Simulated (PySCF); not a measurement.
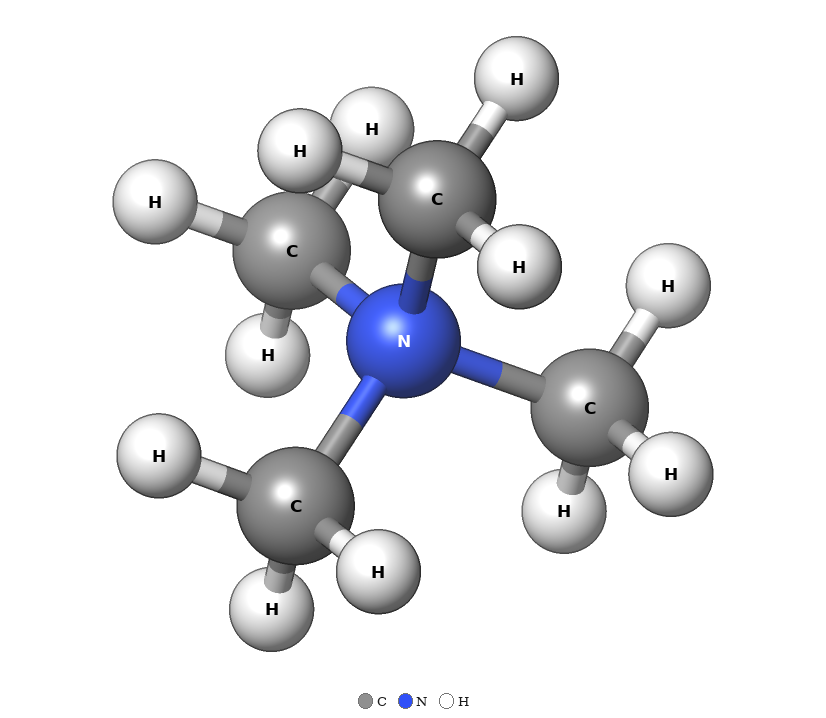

The species has charge +1 and is a spin singlet. Computed geometry: PBE0-D3(BJ)/def2-SVP optimisation. No frequency run is at hand to confirm it as a minimum. Program: PySCF 2.14.0.

Compare HOMO–LUMO gap (eV) at these levels: B3LYP/def2-SVPD; B3LYP/def2-SVPD in chloroform (IEF-PCM); B3LYP/def2-SVPD in water (IEF-PCM); BHandHLYP/aug-pcX-1 (pcseg-1 on H); PBE0/pcSseg-1 in chloroform (IEF-PCM); PBE0/pcSseg-1 in water (IEF-PCM).

```
                                  level  HOMO–LUMO gap (eV)
                        B3LYP/def2-SVPD               11.55
B3LYP/def2-SVPD in chloroform (IEF-PCM)               11.37
     B3LYP/def2-SVPD in water (IEF-PCM)               11.32
     BHandHLYP/aug-pcX-1 (pcseg-1 on H)               14.26
  PBE0/pcSseg-1 in chloroform (IEF-PCM)               12.20
       PBE0/pcSseg-1 in water (IEF-PCM)               12.20
```

Timing: 6 timed runs behind this (inputs of 17 atoms) needed 34 to 62 s of wall time each (median 46 s), on one thread (processor not recorded). For example: PBE0/pcSseg-1 NMR shielding (2 runs), 34 to 40 s each; TDDFT B3LYP/def2-SVPD (3 runs), 52 to 62 s each. Each time covers all that its run computed.
